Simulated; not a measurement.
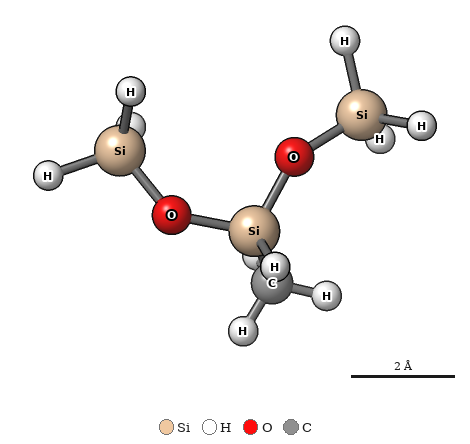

*The input geometry (ball-and-stick view, seen at a tilt).*

Bond lengths as drawn: C–H 1.10 Å, C–Si 1.86 Å, H–Si 1.48 to 1.49 Å and O–Si 1.65 to 1.66 Å.

**Run report: CH10O2Si3, molecular dynamics (part 1 of 3)**

CH10O2Si3, computed with RKS PBE0-D4/6-31G*.

It belongs to a series of runs on one base structure; here: dynamics from the start.

**Input file**
```yaml
crystal:
  periodic: [false, false, false]
  atoms:
    - { symbol: Si, position_ang: [-0.463113, -0.571213, 0.343016] }
    - { symbol: H, position_ang: [-0.17994, -0.490065, 1.798068] }
    - { symbol: O, position_ang: [0.90526, -0.18589, -0.4952] }
    - { symbol: Si, position_ang: [2.263402, -0.751133, -1.236614] }
    - { symbol: H, position_ang: [1.982194, -2.025933, -1.957855] }
    - { symbol: H, position_ang: [2.731207, 0.267473, -2.212226] }
    - { symbol: H, position_ang: [3.338433, -1.00221, -0.236487] }
    - { symbol: O, position_ang: [-1.596124, 0.574354, -0.002441] }
    - { symbol: Si, position_ang: [-1.868717, 1.668611, -1.214069] }
    - { symbol: H, position_ang: [-3.231651, 2.230217, -1.021831] }
    - { symbol: H, position_ang: [-0.872625, 2.774688, -1.182469] }
    - { symbol: H, position_ang: [-1.802194, 1.011189, -2.551427] }
    - { symbol: C, position_ang: [-1.078299, -2.256237, -0.159184] }
    - { symbol: H, position_ang: [-2.018959, -2.494303, 0.349549] }
    - { symbol: H, position_ang: [-1.260149, -2.299508, -1.239365] }
    - { symbol: H, position_ang: [-0.352825, -3.039442, 0.091034] }
basis:
  gaussian: { orbitals: "6-31G*" }
hamiltonian:
  xc: pbe0
  dispersion: d4
md:
  timestep: 0.25
  n_steps: 100
  ensemble: nvt_nose_hoover
  temperature: 300.0
  initial_velocities: maxwell_boltzmann
  seed: 651096
```

Machine: 2 threads of Intel Xeon @ 2.50GHz (Skylake/Cascade Lake), 189 GiB of memory available, shared host.

Command:
```bash
dft run input.yaml --threads 2 --pin off --max-ram 3072MiB --backend cpu --events-out ev --progress --plain --runs-dir out
```

**The program's output**
```
Engine: dft, x86_64-unknown-linux-gnu
Functional definition: PBE0
  parameter a = 0.25
  parameter kappa = 0.804
  parameter beta = 0.06672455060314922
  exchange = (1 - a)*pbe_x(kappa = kappa, mu = beta*pi^2/3) + a*exact_x
  correlation = pbe_c(beta = beta)
1302 factors; integrals over basis functions are off by at most 7.1e-4 eV
mean field evaluation 1: about -28904.6500 eV, gradient 7.2e1 eV
mean field evaluation 2: about -28892.2466 eV, gradient 1.1e2 eV
mean field evaluation 4: about -28913.9185 eV, gradient 3.8e0 eV
mean field evaluation 8: about -28913.9820 eV, gradient 1.3e-1 eV
mean field evaluation 16: about -28913.9821 eV, gradient 1.1e-5 eV
mean field -28913.98206422 eV, -1062.5692422591 hartree, gradient 1.1e-5 eV, S^2 0.000000; 0 other end points of the search recorded, 0 dependent functions left out
the calculation of the forces begins
reference -28913.98209976 eV, -1062.5692435651 hartree; 37, 37 occupied and 85, 85 virtual orbitals, 1302 factors
md step     0: t =     0.00 fs  T =   300.0 K  F+E_penalty+E_count = -28914.33337906 eV  E_kin = 0.542892 eV  conserved = -28913.79048707 eV  (26 SCF iters)
these checks for a lower state are left out or cut short: starts, cluster_reference, orbital_swaps, neighbouring_geometries, increment
1302 factors; integrals over basis functions are off by at most 7.1e-4 eV
mean field -28913.98022785 eV, -1062.5691747739 hartree, gradient 1.4e-5 eV, S^2 0.000000; 0 other end points of the search recorded, 0 dependent functions left out
the calculation of the forces begins
reference -28913.98026338 eV, -1062.5691760794 hartree; 37, 37 occupied and 85, 85 virtual orbitals, 1302 factors
md step     1: t =     0.25 fs  T =   299.0 K  F+E_penalty+E_count = -28914.33161574 eV  E_kin = 0.541131 eV  conserved = -28913.79048431 eV  (24 SCF iters)
[... from here on the SCF iterations and repeated set-up lines of each step are left out, up to the last step ...]
md step     2: t =     0.50 fs  T =   296.0 K  F+E_penalty+E_count = -28914.32617893 eV  E_kin = 0.535705 eV  conserved = -28913.79047443 eV  (23 SCF iters)
md step     3: t =     0.75 fs  T =   291.1 K  F+E_penalty+E_count = -28914.31722886 eV  E_kin = 0.526772 eV  conserved = -28913.79045746 eV  (23 SCF iters)
md step     4: t =     1.00 fs  T =   284.4 K  F+E_penalty+E_count = -28914.30503384 eV  E_kin = 0.514600 eV  conserved = -28913.79043479 eV  (23 SCF iters)
md step     5: t =     1.25 fs  T =   276.0 K  F+E_penalty+E_count = -28914.28995674 eV  E_kin = 0.499550 eV  conserved = -28913.79040738 eV  (23 SCF iters)
md step     6: t =     1.50 fs  T =   266.4 K  F+E_penalty+E_count = -28914.27243872 eV  E_kin = 0.482065 eV  conserved = -28913.79037603 eV  (24 SCF iters)
md step     7: t =     1.75 fs  T =   255.7 K  F+E_penalty+E_count = -28914.25297979 eV  E_kin = 0.462642 eV  conserved = -28913.79034217 eV  (24 SCF iters)
md step     8: t =     2.00 fs  T =   244.1 K  F+E_penalty+E_count = -28914.23211558 eV  E_kin = 0.441814 eV  conserved = -28913.79030795 eV  (24 SCF iters)
md step     9: t =     2.25 fs  T =   232.2 K  F+E_penalty+E_count = -28914.21039102 eV  E_kin = 0.420126 eV  conserved = -28913.79027460 eV  (23 SCF iters)
md step    10: t =     2.50 fs  T =   220.0 K  F+E_penalty+E_count = -28914.18833676 eV  E_kin = 0.398107 eV  conserved = -28913.79024368 eV  (24 SCF iters)
md step    11: t =     2.75 fs  T =   207.9 K  F+E_penalty+E_count = -28914.16644527 eV  E_kin = 0.376248 eV  conserved = -28913.79021648 eV  (25 SCF iters)
md step    12: t =     3.00 fs  T =   196.2 K  F+E_penalty+E_count = -28914.14515054 eV  E_kin = 0.354983 eV  conserved = -28913.79019398 eV  (24 SCF iters)
md step    13: t =     3.25 fs  T =   184.9 K  F+E_penalty+E_count = -28914.12481215 eV  E_kin = 0.334669 eV  conserved = -28913.79017681 eV  (24 SCF iters)
md step    14: t =     3.50 fs  T =   174.4 K  F+E_penalty+E_count = -28914.10570481 eV  E_kin = 0.315582 eV  conserved = -28913.79016528 eV  (23 SCF iters)
md step    15: t =     3.75 fs  T =   164.6 K  F+E_penalty+E_count = -28914.08801354 eV  E_kin = 0.297907 eV  conserved = -28913.79015920 eV  (24 SCF iters)
md step    16: t =     4.00 fs  T =   155.7 K  F+E_penalty+E_count = -28914.07183553 eV  E_kin = 0.281741 eV  conserved = -28913.79015833 eV  (23 SCF iters)
md step    17: t =     4.25 fs  T =   147.6 K  F+E_penalty+E_count = -28914.05718650 eV  E_kin = 0.267100 eV  conserved = -28913.79016185 eV  (24 SCF iters)
md step    18: t =     4.50 fs  T =   140.3 K  F+E_penalty+E_count = -28914.04401259 eV  E_kin = 0.253932 eV  conserved = -28913.79016867 eV  (24 SCF iters)
md step    19: t =     4.75 fs  T =   133.8 K  F+E_penalty+E_count = -28914.03220563 eV  E_kin = 0.242130 eV  conserved = -28913.79017785 eV  (24 SCF iters)
md step    20: t =     5.00 fs  T =   128.0 K  F+E_penalty+E_count = -28914.02161954 eV  E_kin = 0.231549 eV  conserved = -28913.79018819 eV  (24 SCF iters)
md step    21: t =     5.25 fs  T =   122.7 K  F+E_penalty+E_count = -28914.01208802 eV  E_kin = 0.222023 eV  conserved = -28913.79019881 eV  (28 SCF iters)
md step    22: t =     5.50 fs  T =   117.9 K  F+E_penalty+E_count = -28914.00344030 eV  E_kin = 0.213382 eV  conserved = -28913.79020872 eV  (24 SCF iters)
md step    23: t =     5.75 fs  T =   113.5 K  F+E_penalty+E_count = -28913.99551537 eV  E_kin = 0.205467 eV  conserved = -28913.79021699 eV  (23 SCF iters)
md step    24: t =     6.00 fs  T =   109.5 K  F+E_penalty+E_count = -28913.98817388 eV  E_kin = 0.198138 eV  conserved = -28913.79022361 eV  (23 SCF iters)
md step    25: t =     6.25 fs  T =   105.7 K  F+E_penalty+E_count = -28913.98130456 eV  E_kin = 0.191284 eV  conserved = -28913.79022821 eV  (24 SCF iters)
md step    26: t =     6.50 fs  T =   102.1 K  F+E_penalty+E_count = -28913.97482927 eV  E_kin = 0.184827 eV  conserved = -28913.79023073 eV  (22 SCF iters)
md step    27: t =     6.75 fs  T =    98.8 K  F+E_penalty+E_count = -28913.96870386 eV  E_kin = 0.178722 eV  conserved = -28913.79023116 eV  (22 SCF iters)
md step    28: t =     7.00 fs  T =    95.6 K  F+E_penalty+E_count = -28913.96291698 eV  E_kin = 0.172959 eV  conserved = -28913.79022974 eV  (23 SCF iters)
md step    29: t =     7.25 fs  T =    92.6 K  F+E_penalty+E_count = -28913.95748659 eV  E_kin = 0.167555 eV  conserved = -28913.79022689 eV  (23 SCF iters)
md step    30: t =     7.50 fs  T =    89.8 K  F+E_penalty+E_count = -28913.95245517 eV  E_kin = 0.162551 eV  conserved = -28913.79022287 eV  (23 SCF iters)
md step    31: t =     7.75 fs  T =    87.3 K  F+E_penalty+E_count = -28913.94788512 eV  E_kin = 0.158010 eV  conserved = -28913.79021797 eV  (23 SCF iters)
md step    32: t =     8.00 fs  T =    85.1 K  F+E_penalty+E_count = -28913.94385408 eV  E_kin = 0.154010 eV  conserved = -28913.79021245 eV  (23 SCF iters)
md step    33: t =     8.25 fs  T =    83.2 K  F+E_penalty+E_count = -28913.94045102 eV  E_kin = 0.150639 eV  conserved = -28913.79020641 eV  (22 SCF iters)
md step    34: t =     8.50 fs  T =    81.8 K  F+E_penalty+E_count = -28913.93777369 eV  E_kin = 0.147995 eV  conserved = -28913.79020002 eV  (24 SCF iters)
md step    35: t =     8.75 fs  T =    80.8 K  F+E_penalty+E_count = -28913.93592644 eV  E_kin = 0.146182 eV  conserved = -28913.79019330 eV  (24 SCF iters)
md step    36: t =     9.00 fs  T =    80.3 K  F+E_penalty+E_count = -28913.93501936 eV  E_kin = 0.145310 eV  conserved = -28913.79018631 eV  (23 SCF iters)
md step    37: t =     9.25 fs  T =    80.4 K  F+E_penalty+E_count = -28913.93516723 eV  E_kin = 0.145496 eV  conserved = -28913.79017909 eV  (24 SCF iters)
md step    38: t =     9.50 fs  T =    81.2 K  F+E_penalty+E_count = -28913.93648850 eV  E_kin = 0.146856 eV  conserved = -28913.79017186 eV  (24 SCF iters)
md step    39: t =     9.75 fs  T =    82.6 K  F+E_penalty+E_count = -28913.93910275 eV  E_kin = 0.149511 eV  conserved = -28913.79016463 eV  (24 SCF iters)
md step    40: t =    10.00 fs  T =    84.9 K  F+E_penalty+E_count = -28913.94312798 eV  E_kin = 0.153578 eV  conserved = -28913.79015812 eV  (23 SCF iters)
md step    41: t =    10.25 fs  T =    88.0 K  F+E_penalty+E_count = -28913.94867364 eV  E_kin = 0.159168 eV  conserved = -28913.79015217 eV  (23 SCF iters)
md step    42: t =    10.50 fs  T =    91.9 K  F+E_penalty+E_count = -28913.95583540 eV  E_kin = 0.166375 eV  conserved = -28913.79014761 eV  (23 SCF iters)
md step    43: t =    10.75 fs  T =    96.9 K  F+E_penalty+E_count = -28913.96468517 eV  E_kin = 0.175272 eV  conserved = -28913.79014514 eV  (23 SCF iters)
md step    44: t =    11.00 fs  T =   102.7 K  F+E_penalty+E_count = -28913.97526153 eV  E_kin = 0.185897 eV  conserved = -28913.79014536 eV  (24 SCF iters)
md step    45: t =    11.25 fs  T =   109.5 K  F+E_penalty+E_count = -28913.98755976 eV  E_kin = 0.198245 eV  conserved = -28913.79014895 eV  (24 SCF iters)
md step    46: t =    11.50 fs  T =   117.3 K  F+E_penalty+E_count = -28914.00152222 eV  E_kin = 0.212258 eV  conserved = -28913.79015623 eV  (28 SCF iters)
md step    47: t =    11.75 fs  T =   125.9 K  F+E_penalty+E_count = -28914.01703123 eV  E_kin = 0.227821 eV  conserved = -28913.79016755 eV  (22 SCF iters)
md step    48: t =    12.00 fs  T =   135.2 K  F+E_penalty+E_count = -28914.03390417 eV  E_kin = 0.244749 eV  conserved = -28913.79018318 eV  (22 SCF iters)
md step    49: t =    12.25 fs  T =   145.2 K  F+E_penalty+E_count = -28914.05189185 eV  E_kin = 0.262795 eV  conserved = -28913.79020283 eV  (22 SCF iters)
md step    50: t =    12.50 fs  T =   155.6 K  F+E_penalty+E_count = -28914.07068169 eV  E_kin = 0.281647 eV  conserved = -28913.79022612 eV  (23 SCF iters)
md step    51: t =    12.75 fs  T =   166.3 K  F+E_penalty+E_count = -28914.08990458 eV  E_kin = 0.300938 eV  conserved = -28913.79025228 eV  (23 SCF iters)
md step    52: t =    13.00 fs  T =   177.0 K  F+E_penalty+E_count = -28914.10914610 eV  E_kin = 0.320252 eV  conserved = -28913.79028034 eV  (23 SCF iters)
md step    53: t =    13.25 fs  T =   187.4 K  F+E_penalty+E_count = -28914.12796146 eV  E_kin = 0.339148 eV  conserved = -28913.79030930 eV  (24 SCF iters)
md step    54: t =    13.50 fs  T =   197.4 K  F+E_penalty+E_count = -28914.14589244 eV  E_kin = 0.357168 eV  conserved = -28913.79033759 eV  (23 SCF iters)
md step    55: t =    13.75 fs  T =   206.6 K  F+E_penalty+E_count = -28914.16248836 eV  E_kin = 0.373861 eV  conserved = -28913.79036473 eV  (24 SCF iters)
md step    56: t =    14.00 fs  T =   214.9 K  F+E_penalty+E_count = -28914.17732335 eV  E_kin = 0.388804 eV  conserved = -28913.79038856 eV  (23 SCF iters)
md step    57: t =    14.25 fs  T =   221.9 K  F+E_penalty+E_count = -28914.19001920 eV  E_kin = 0.401617 eV  conserved = -28913.79040841 eV  (23 SCF iters)
md step    58: t =    14.50 fs  T =   227.7 K  F+E_penalty+E_count = -28914.20026192 eV  E_kin = 0.411988 eV  conserved = -28913.79042361 eV  (23 SCF iters)
md step    59: t =    14.75 fs  T =   231.9 K  F+E_penalty+E_count = -28914.20781650 eV  E_kin = 0.419681 eV  conserved = -28913.79043273 eV  (23 SCF iters)
md step    60: t =    15.00 fs  T =   234.6 K  F+E_penalty+E_count = -28914.21254088 eV  E_kin = 0.424553 eV  conserved = -28913.79043545 eV  (23 SCF iters)
md step    61: t =    15.25 fs  T =   235.7 K  F+E_penalty+E_count = -28914.21439294 eV  E_kin = 0.426563 eV  conserved = -28913.79043168 eV  (23 SCF iters)
md step    62: t =    15.50 fs  T =   235.3 K  F+E_penalty+E_count = -28914.21343367 eV  E_kin = 0.425768 eV  conserved = -28913.79042151 eV  (24 SCF iters)
md step    63: t =    15.75 fs  T =   233.4 K  F+E_penalty+E_count = -28914.20982539 eV  E_kin = 0.422332 eV  conserved = -28913.79040536 eV  (24 SCF iters)
md step    64: t =    16.00 fs  T =   230.2 K  F+E_penalty+E_count = -28914.20382521 eV  E_kin = 0.416507 eV  conserved = -28913.79038431 eV  (24 SCF iters)
md step    65: t =    16.25 fs  T =   225.8 K  F+E_penalty+E_count = -28914.19577175 eV  E_kin = 0.408633 eV  conserved = -28913.79035879 eV  (24 SCF iters)
md step    66: t =    16.50 fs  T =   220.5 K  F+E_penalty+E_count = -28914.18607054 eV  E_kin = 0.399112 eV  conserved = -28913.79033035 eV  (23 SCF iters)
md step    67: t =    16.75 fs  T =   214.6 K  F+E_penalty+E_count = -28914.17517264 eV  E_kin = 0.388393 eV  conserved = -28913.79030027 eV  (24 SCF iters)
md step    68: t =    17.00 fs  T =   208.3 K  F+E_penalty+E_count = -28914.16355296 eV  E_kin = 0.376950 eV  conserved = -28913.79027049 eV  (24 SCF iters)
md step    69: t =    17.25 fs  T =   201.8 K  F+E_penalty+E_count = -28914.15168490 eV  E_kin = 0.365253 eV  conserved = -28913.79024227 eV  (24 SCF iters)
md step    70: t =    17.50 fs  T =   195.5 K  F+E_penalty+E_count = -28914.14001735 eV  E_kin = 0.353752 eV  conserved = -28913.79021694 eV  (23 SCF iters)
md step    71: t =    17.75 fs  T =   189.5 K  F+E_penalty+E_count = -28914.12895262 eV  E_kin = 0.342846 eV  conserved = -28913.79019584 eV  (28 SCF iters)
md step    72: t =    18.00 fs  T =   183.9 K  F+E_penalty+E_count = -28914.11882706 eV  E_kin = 0.332871 eV  conserved = -28913.79017983 eV  (23 SCF iters)
md step    73: t =    18.25 fs  T =   179.1 K  F+E_penalty+E_count = -28914.10989688 eV  E_kin = 0.324084 eV  conserved = -28913.79016947 eV  (23 SCF iters)
md step    74: t =    18.50 fs  T =   175.0 K  F+E_penalty+E_count = -28914.10232900 eV  E_kin = 0.316653 eV  conserved = -28913.79016489 eV  (23 SCF iters)
md step    75: t =    18.75 fs  T =   171.7 K  F+E_penalty+E_count = -28914.09619808 eV  E_kin = 0.310651 eV  conserved = -28913.79016602 eV  (23 SCF iters)
md step    76: t =    19.00 fs  T =   169.1 K  F+E_penalty+E_count = -28914.09148893 eV  E_kin = 0.306065 eV  conserved = -28913.79017227 eV  (23 SCF iters)
md step    77: t =    19.25 fs  T =   167.3 K  F+E_penalty+E_count = -28914.08810427 eV  E_kin = 0.302800 eV  conserved = -28913.79018245 eV  (24 SCF iters)
md step    78: t =    19.50 fs  T =   166.2 K  F+E_penalty+E_count = -28914.08587863 eV  E_kin = 0.300692 eV  conserved = -28913.79019619 eV  (22 SCF iters)
md step    79: t =    19.75 fs  T =   165.5 K  F+E_penalty+E_count = -28914.08459212 eV  E_kin = 0.299521 eV  conserved = -28913.79021215 eV  (22 SCF iters)
md step    80: t =    20.00 fs  T =   165.2 K  F+E_penalty+E_count = -28914.08398892 eV  E_kin = 0.299033 eV  conserved = -28913.79022904 eV  (23 SCF iters)
md step    81: t =    20.25 fs  T =   165.2 K  F+E_penalty+E_count = -28914.08379530 eV  E_kin = 0.298958 eV  conserved = -28913.79024573 eV  (24 SCF iters)
md step    82: t =    20.50 fs  T =   165.2 K  F+E_penalty+E_count = -28914.08373721 eV  E_kin = 0.299020 eV  conserved = -28913.79026171 eV  (23 SCF iters)
md step    83: t =    20.75 fs  T =   165.2 K  F+E_penalty+E_count = -28914.08355445 eV  E_kin = 0.298961 eV  conserved = -28913.79027593 eV  (23 SCF iters)
md step    84: t =    21.00 fs  T =   165.0 K  F+E_penalty+E_count = -28914.08301442 eV  E_kin = 0.298549 eV  conserved = -28913.79028780 eV  (24 SCF iters)
md step    85: t =    21.25 fs  T =   164.4 K  F+E_penalty+E_count = -28914.08192150 eV  E_kin = 0.297588 eV  conserved = -28913.79029688 eV  (23 SCF iters)
md step    86: t =    21.50 fs  T =   163.5 K  F+E_penalty+E_count = -28914.08012377 eV  E_kin = 0.295926 eV  conserved = -28913.79030306 eV  (24 SCF iters)
md step    87: t =    21.75 fs  T =   162.2 K  F+E_penalty+E_count = -28914.07751627 eV  E_kin = 0.293458 eV  conserved = -28913.79030629 eV  (24 SCF iters)
md step    88: t =    22.00 fs  T =   160.3 K  F+E_penalty+E_count = -28914.07404180 eV  E_kin = 0.290127 eV  conserved = -28913.79030652 eV  (23 SCF iters)
md step    89: t =    22.25 fs  T =   158.0 K  F+E_penalty+E_count = -28914.06969007 eV  E_kin = 0.285920 eV  conserved = -28913.79030417 eV  (24 SCF iters)
md step    90: t =    22.50 fs  T =   155.2 K  F+E_penalty+E_count = -28914.06449416 eV  E_kin = 0.280872 eV  conserved = -28913.79029946 eV  (24 SCF iters)
md step    91: t =    22.75 fs  T =   152.0 K  F+E_penalty+E_count = -28914.05852674 eV  E_kin = 0.275053 eV  conserved = -28913.79029255 eV  (24 SCF iters)
md step    92: t =    23.00 fs  T =   148.4 K  F+E_penalty+E_count = -28914.05189604 eV  E_kin = 0.268571 eV  conserved = -28913.79028388 eV  (24 SCF iters)
md step    93: t =    23.25 fs  T =   144.5 K  F+E_penalty+E_count = -28914.04474084 eV  E_kin = 0.261565 eV  conserved = -28913.79027363 eV  (24 SCF iters)
md step    94: t =    23.50 fs  T =   140.5 K  F+E_penalty+E_count = -28914.03722629 eV  E_kin = 0.254198 eV  conserved = -28913.79026198 eV  (23 SCF iters)
md step    95: t =    23.75 fs  T =   136.3 K  F+E_penalty+E_count = -28914.02953998 eV  E_kin = 0.246659 eV  conserved = -28913.79024934 eV  (27 SCF iters)
md step    96: t =    24.00 fs  T =   132.2 K  F+E_penalty+E_count = -28914.02188710 eV  E_kin = 0.239151 eV  conserved = -28913.79023583 eV  (23 SCF iters)
md step    97: t =    24.25 fs  T =   128.1 K  F+E_penalty+E_count = -28914.01448653 eV  E_kin = 0.231895 eV  conserved = -28913.79022176 eV  (23 SCF iters)
md step    98: t =    24.50 fs  T =   124.4 K  F+E_penalty+E_count = -28914.00756591 eV  E_kin = 0.225115 eV  conserved = -28913.79020780 eV  (23 SCF iters)
md step    99: t =    24.75 fs  T =   121.0 K  F+E_penalty+E_count = -28914.00135470 eV  E_kin = 0.219044 eV  conserved = -28913.79019398 eV  (24 SCF iters)
these checks for a lower state are left out or cut short: starts, cluster_reference, orbital_swaps, neighbouring_geometries, increment
1302 factors; integrals over basis functions are off by at most 7.5e-4 eV
mean field -28913.64264353 eV, -1062.5567687790 hartree, gradient 2.3e-5 eV, S^2 0.000000; 0 other end points of the search recorded, 0 dependent functions left out
the calculation of the forces begins
reference -28913.64267890 eV, -1062.5567700785 hartree; 37, 37 occupied and 85, 85 virtual orbitals, 1302 factors
1302 factors; integrals over basis functions are off by at most 7.5e-4 eV
mean field -28913.64264353 eV, -1062.5567687790 hartree, gradient 2.3e-5 eV, S^2 0.000000; 1 other end points of the search recorded, 0 dependent functions left out
the calculation of the forces begins
reference -28913.64267890 eV, -1062.5567700785 hartree; 37, 37 occupied and 85, 85 virtual orbitals, 1302 factors
md step   100: t =    25.00 fs  T =   118.2 K  F+E_penalty+E_count = -28913.99607807 eV  E_kin = 0.213904 eV  conserved = -28913.79018071 eV  (28 SCF iters)
```

Run time: the PBE0-D4/6-31G* dynamics run behind this (16 atoms in its input) took 19 min on 2 threads of Intel Xeon at 2.5 GHz (Skylake/Cascade Lake). The machine was shared, so the time is rough. The program was a development build.
